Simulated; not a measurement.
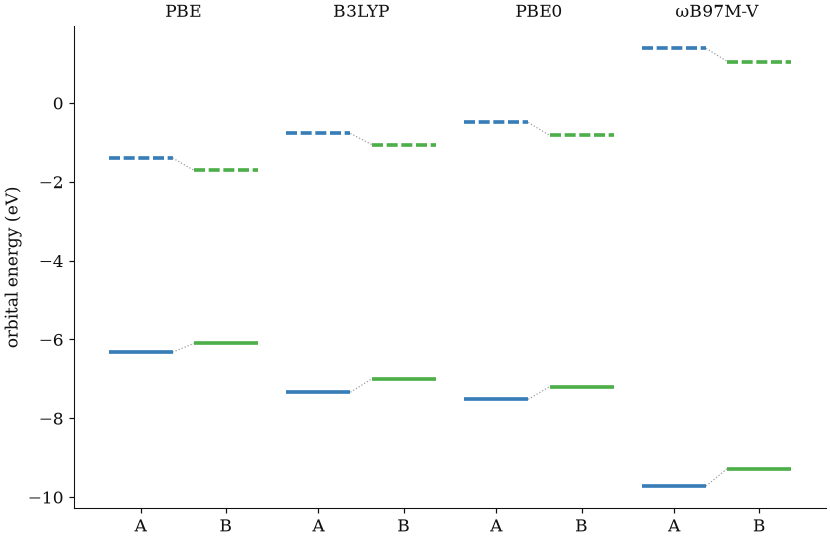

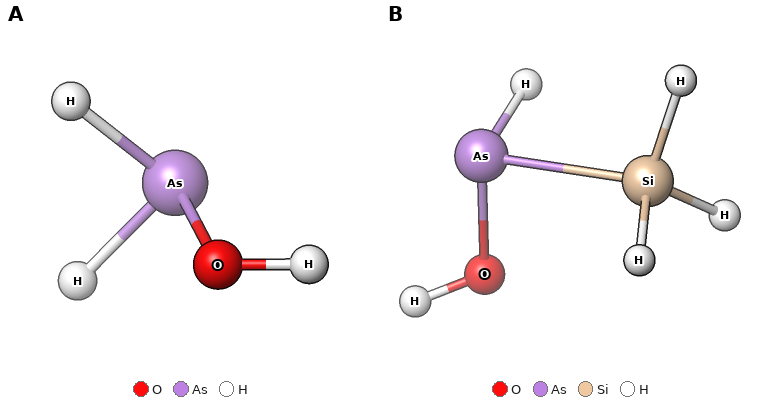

One change: A, AsH₃O (SMILES O[AsH2]), becomes B, SiAsH₅O (SMILES O[AsH][SiH3]). H on As is replaced by SiH₃. HOMO (solid) and LUMO (dashed) computed in def2-TZVPP at PBE0-D4/def2-TZVP geometries, both minima by their frequencies, gas phase. Empty levels above zero depend strongly on the basis.

> What does the change do to HOMO and LUMO?

PBE: the HOMO rises by 0.22 eV, the LUMO falls by 0.31 eV, and the separation goes from 4.93 to 4.39 eV. B3LYP: the HOMO rises by 0.34 eV, the LUMO falls by 0.28 eV, and the separation goes from 6.57 to 5.95 eV. PBE0: the HOMO rises by 0.32 eV, the LUMO falls by 0.33 eV, and the separation goes from 7.03 to 6.38 eV. ωB97M-V: the HOMO rises by 0.44 eV, the LUMO falls by 0.34 eV, and the separation goes from 11.11 to 10.33 eV.

> Do the functionals agree on the effect?

They agree on the direction for both levels; the HOMO shift lies between 0.22 and 0.44 eV and the LUMO shift between −0.34 and −0.28 eV, while the separations themselves differ by up to 6.2 eV between functionals.
